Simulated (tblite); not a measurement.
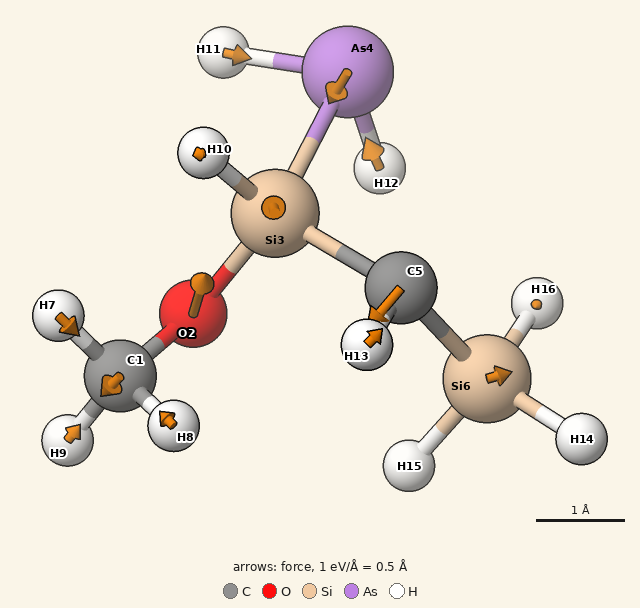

Starting geometry of C$_{2}$H$_{10}$AsOSi$_{2}$ (multiplicity 2) with the computed forces as orange arrows. The picture is a ball-and-stick view, seen at a tilt.

The calculation used GFN2-xTB geometry optimisation, gas phase in tblite. 

### What follows when this structure is relaxed?

It isn't relaxed: the largest force vector, on O2, is 2.11 eV/Å. The final displacements follow the starting forces only in part (cosine between the two patterns 0.39). H12 moves most after the best rigid fit: 2.49 Å. Largest moves by element: H 2.49 Å, As 1.05 Å, C 0.52 Å, O 0.45 Å, Si 0.33 Å. Near-neighbour distances that change, for instance: O2–Si3 1.712 → 1.630 Å, As4–H12 1.578 → 1.505 Å, As4–H11 1.563 → 1.500 Å, Si3–C5 1.876 → 1.843 Å. Bond angles that change, for instance: Si3–C5–Si6 110.9° → 127.7°, C1–O2–Si3 109.4° → 125.1°, O2–Si3–As4 109.6° → 97.3°. Among other motions, groups turn about Si3–As4 by about 150°. The energy falls by 22.1 kcal/mol in 223 geometry steps. Cost: 1.8 s on 1 thread of Arm Neoverse V1 (shared host).
